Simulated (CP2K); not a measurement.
**C2H7AlOTe (SMILES CC([TeH])[O][AlH2]): a chain of runs**

Aim: a structure relaxation (PM6), then the harmonic vibrations of C2H7AlOTe. 

The calculation is run with CP2K 2026.2.

5 further runs of the same task are left out: 2 that didn't finish, 3 set aside as unsound or not needed.

### 1 The system as given

C2H7AlOTe has 12 atoms, charge 0, and is taken as a singlet. As SMILES, `CC([TeH])[O][AlH2]`. Geometry: a rough force-field guess. This is one conformer, not always the lowest. The run starts from this shape.

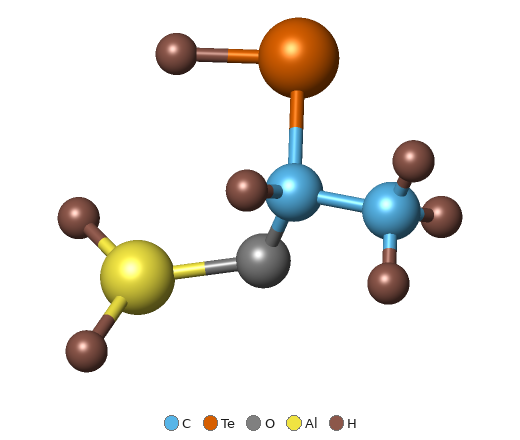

Viewed from a chosen angle; carbon blue, tellurium orange, oxygen grey, aluminium yellow, hydrogen brown.

### 2 A structure relaxation at PM6 (run 1)

Input file run.inp:

```
&GLOBAL
    PROJECT run
    RUN_TYPE GEO_OPT
    PRINT_LEVEL LOW
&END GLOBAL

&FORCE_EVAL
    METHOD Quickstep
    &DFT
        &QS
            METHOD PM6
            EPS_DEFAULT 1.0E-10
            &SE
                &COULOMB
                    CUTOFF [angstrom] 50
                    RC_RANGE [angstrom] 0
                &END COULOMB
                &EXCHANGE
                    CUTOFF [angstrom] 50
                    RC_RANGE [angstrom] 0
                &END EXCHANGE
            &END SE
        &END QS
        ! isolated system
        &POISSON
            PERIODIC NONE
            POISSON_SOLVER ANALYTIC
        &END POISSON
        ! SCF settings
        &SCF
            SCF_GUESS ATOMIC
            EPS_SCF 1.0E-07
            MAX_SCF 100
            &DIAGONALIZATION
                ALGORITHM STANDARD
            &END DIAGONALIZATION
            &MIXING
                METHOD DIRECT_P_MIXING
                ALPHA 0.4
            &END MIXING
        &END SCF
        ! extra output
        &PRINT
            &MOMENTS
                PERIODIC F
                REFERENCE COM
                MAX_MOMENT 1
            &END MOMENTS
            &MULLIKEN OFF
            &END MULLIKEN
            &HIRSHFELD OFF
            &END HIRSHFELD
        &END PRINT
    &END DFT
    &SUBSYS
        &CELL
            ABC 11.2 13.1 12.9
            PERIODIC NONE
        &END CELL
        &COORD
            C     -0.805500    -0.942200     1.466600
            C     -0.047300    -0.379600     0.274700
            Te     0.182200    -1.980700    -1.156600
            O     -0.674200     0.699800    -0.324100
            Al     0.386400     1.891700    -1.183500
            H     -0.322400    -1.728500     1.936500
            H     -1.825900    -1.240800     1.116800
            H     -0.951600    -0.072300     2.198100
            H      0.957500    -0.055500     0.713400
            H      1.401400    -1.068000    -1.999700
            H      0.772700     1.680000    -2.675300
            H      1.003700     3.141100    -0.332900
        &END COORD
        &TOPOLOGY
            &CENTER_COORDINATES
            &END CENTER_COORDINATES
        &END TOPOLOGY
    &END SUBSYS
&END FORCE_EVAL

&MOTION
    &GEO_OPT
        OPTIMIZER BFGS
        MAX_ITER 100
        MAX_FORCE 1.0E-04
        RMS_FORCE 6.7E-05
    &END GEO_OPT
    ! extra output
    &PRINT
        &TRAJECTORY
            &EACH
                GEO_OPT 1
            &END EACH
        &END TRAJECTORY
        &FORCES ON
            &EACH
                GEO_OPT 1
            &END EACH
        &END FORCES
        &RESTART OFF
        &END RESTART
        &RESTART_HISTORY OFF
        &END RESTART_HISTORY
    &END PRINT
&END MOTION
```

On the command line:

```
$ OMP_NUM_THREADS=1 cp2k.psmp -i run.inp > run.out 2>&1
```

What it wrote:

```text
CP2K| version string:                                       CP2K version 2026.2
[...]
 GLOBAL| Method name                                                        CP2K
[...]
 GLOBAL| Run type                                                        GEO_OPT
[...]
                             - Atoms:                                         12
[...]
                             - Spherical basis functions:                     32
[...]
 Number of electrons:                                                         30
[...]
     1 P_Mix/Diag. 0.40E+00    0.0     0.76872697       -28.2746092433 -2.83E+01
[...]
  *** SCF run converged in    18 steps ***
[...]
 ENERGY| Total FORCE_EVAL ( QS ) energy [hartree]            -36.125491846200994
[...]
 OPT| Step number                                                              0
[...]
 OPT| Total energy [hartree]                                      -36.1254918462
[...]
 OPT| Step number                                                             96
[...]
 OPT| Total energy [hartree]                                      -36.1641721990
[...]
 OPT| Step number                                                             97
[...]
 OPT| Total energy [hartree]                                      -36.1641723396
[...]
 ***                    GEOMETRY OPTIMIZATION COMPLETED                      ***
[...]
    10 DIIS/Diag.  0.52E-07    0.0     0.00000010       -36.1641723396 -5.97E-13
  *** SCF run converged in    10 steps ***
  Core-core repulsion energy [eV]:                           2040.35295010492996
  Core Hamiltonian energy [eV]:                             -1551.77930135339670
  Two-electron integral energy [eV]:                        -2945.30164828017996
  Electronic energy [eV]:                                   -3024.43012549348668
  Total energy [eV]:                                         -984.07717538855684
  Atomic reference energy [eV]:                               983.65536762360466
  Heat of formation [kcal/mol]:                                -9.72711891022199
[...]
 SE_DIPOLE| Moment [Debye]         -0.37780486      -1.89470603      -0.92202941
 SE_DIPOLE| Derivative [a.u.]       0.00000000       0.00000000       0.00000000
 ENERGY| Total FORCE_EVAL ( QS ) energy [hartree]            -36.164172339638426
[...]
```

Run time: 4.2 s. Hardware: 1 thread of Intel Xeon 6975P-C (Granite Rapids), shared host; peak memory 0.19 GiB.

Step by step:

```
step  energy from the first frame kept (eV)  largest force (eV/Å)
   1                                 0.0000                1.1328
   5                                -0.1698                0.3949
   9                                -0.1895                0.2145
  13                                -0.2204                0.4914
  17                                 0.1226                4.6961
  21                                -0.4197                0.3626
  25                                -0.4429                0.1522
  29                                -0.4722                0.4805
  33                                -0.4927                0.1762
  37                                -0.5040                0.2464
  41                                -0.5193                0.2144
  45                                -0.5559                0.1886
  49                                -0.6095                0.3040
  53                                -0.6321                0.4931
  57                                -0.6780                0.3186
  61                                -0.7056                0.2787
  65                                -0.7328                0.3191
  69                                -0.7520                0.1403
  73                                -0.7681                0.2016
  77                                -0.7783                0.0948
  81                                -0.7818                0.0948
  85                                -0.7852                0.0406
  89                                -0.7861                0.0324
  93                                -0.7872                0.0276
  97                                -0.7873                0.0046
  98                                -0.7873                0.0046
```

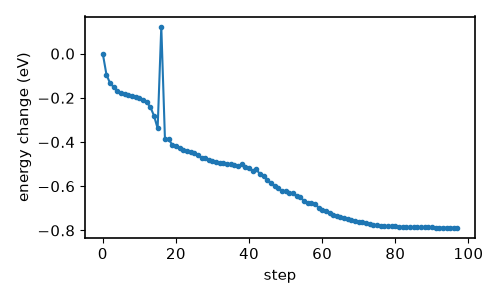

Energy along the run.

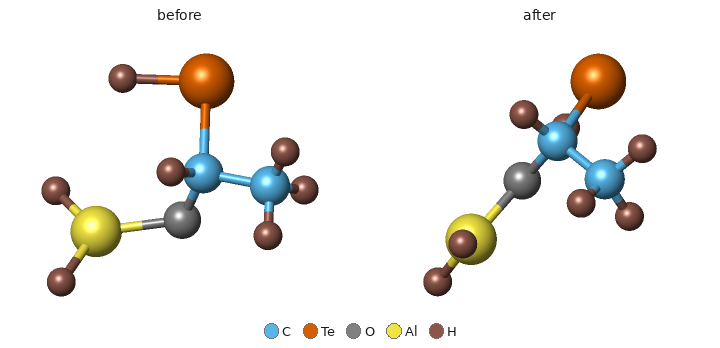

Before and after, at one scale.

After the run. Bond lengths: C1–C2 1.523 Å, C2–Te3 2.181 Å, C2–O4 1.439 Å, O4–Al5 1.752 Å, C1–H6 1.099 Å, C1–H7 1.100 Å, C1–H8 1.098 Å, C2–H9 1.120 Å, Te3–H10 1.715 Å, Al5–H11 1.562 Å, Al5–H12 1.560 Å. Some angles: C1–C2–Te3 116.7°, C1–C2–O4 112.7°, Te3–C2–O4 93.5°, C2–O4–Al5 117.6°, C1–C2–H9 108.8°, Te3–C2–H9 113.8°, O4–C2–H9 110.7°, C2–C1–H6 112.3°, C2–C1–H7 111.8°, C2–C1–H8 112.3°.

### 3 The harmonic vibrations at PM6 (run 2)

Input file calc.inp:

```
&global
  project_name calc
  run_type VIBRATIONAL_ANALYSIS
  print_level LOW
&end
&force_eval
  method QS
  &dft
    # Quickstep
    &qs
      method PM6
      eps_default 1.0E-10
      &se
        &coulomb
          cutoff [angstrom] 50
          rc_range [angstrom] 0
        &end
        &exchange
          cutoff [angstrom] 50
          rc_range [angstrom] 0
        &end
      &end
    &end
    # no periodic images
    &poisson
      periodic NONE
      poisson_solver ANALYTIC
    &end
    # SCF settings
    &scf
      scf_guess ATOMIC
      eps_scf 1.0E-08
      max_scf 100
      &diagonalization
        algorithm STANDARD
      &end
      &mixing
        method DIRECT_P_MIXING
        alpha 0.4
      &end
    &end
    # extra output
    &print
      &moments
        periodic F
        reference COM
        max_moment 1
      &end
      &mulliken OFF
      &end
      &hirshfeld OFF
      &end
    &end
  &end
  &subsys
    # vacuum box
    &cell
      abc 10.8 13.3 12.4
      periodic NONE
    &end
    &coord
      C      5.554643     5.295307     7.969962
      C      6.103051     5.200967     6.552597
      Te     5.159195     3.743473     5.233612
      O      5.721851     6.320668     5.732798
      Al     6.303739     7.905508     6.201246
      H      5.542000     4.320964     8.477744
      H      4.521244     5.671987     7.984692
      H      6.155651     5.958859     8.605604
      H      7.218258     5.108459     6.603349
      H      4.499761     4.958919     4.218621
      H      7.263907     8.038481     7.425879
      H      5.781878     9.058809     5.289902
    &end
    &topology
      &center_coordinates
      &end
    &end
  &end
&end
# normal modes by finite differences
&vibrational_analysis
  dx 0.02
  intensities T
  nproc_rep 1
  # extra output
  &print
    &program_run_info ON
    &end
  &end
&end
```

On the command line:

```
$ OMP_NUM_THREADS=1 cp2k.psmp -i calc.inp > calc.out 2>&1
```

What it wrote:

```text
CP2K| version string:                                       CP2K version 2026.2
[...]
 GLOBAL| Method name                                                        CP2K
[...]
 GLOBAL| Run type                                           VIBRATIONAL_ANALYSIS
[...]
                             - Atoms:                                         12
[...]
                             - Spherical basis functions:                     32
[...]
  Dipole moment [Debye]
    X=   -0.00026004 Y=    0.00426722 Z=    0.01277701     Total=     0.01347327
 VIB|
[...]
 VIB|Frequency (cm^-1)  7.2585636127E+01    1.0895618018E+02    1.4146319068E+02
 VIB|IR int (KM/Mole)   5.1111815048E-01    3.6086780695E-01    7.0121384012E+01
[...]
 VIB|Frequency (cm^-1)  2.5913719856E+03    2.6171409249E+03    2.6488584210E+03
 VIB|IR int (KM/Mole)   3.8069871897E+01    6.2089785195E+01    1.3954045370E+01
[...]
 VIB|Frequency (cm^-1)  2.6829971535E+03    2.6908439413E+03    2.7847597041E+03
 VIB|IR int (KM/Mole)   6.6911193202E+01    9.1957702074E+01    4.5764651241E+01
[...]
```

Run time: 3.9 s. Hardware: 1 thread of Intel Xeon 6975P-C (Granite Rapids), shared host; peak memory 0.19 GiB.

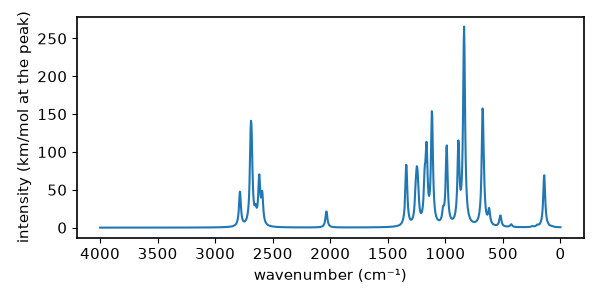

Harmonic infrared spectrum, unscaled, lines broadened by 10 cm⁻¹.

### 4 Outcome

| quantity | value |
| --- | --- |
| run 1, PM6: total energy at the end | -36.16417 Eh |
| run 1, PM6: dipole moment | 2.14 D |
| run 1, PM6: heat of formation | -9.7 kcal/mol |
| run 2, PM6: lowest harmonic wavenumber | 73 cm⁻¹ |
| run 2, PM6: highest harmonic wavenumber | 2785 cm⁻¹ |
| run 2, PM6: zero-point energy | 206.0 kJ/mol |

The optimisation (run 1, PM6) took 97 steps. All 30 modes (run 2, PM6) are real, so the shape is a minimum at this level.
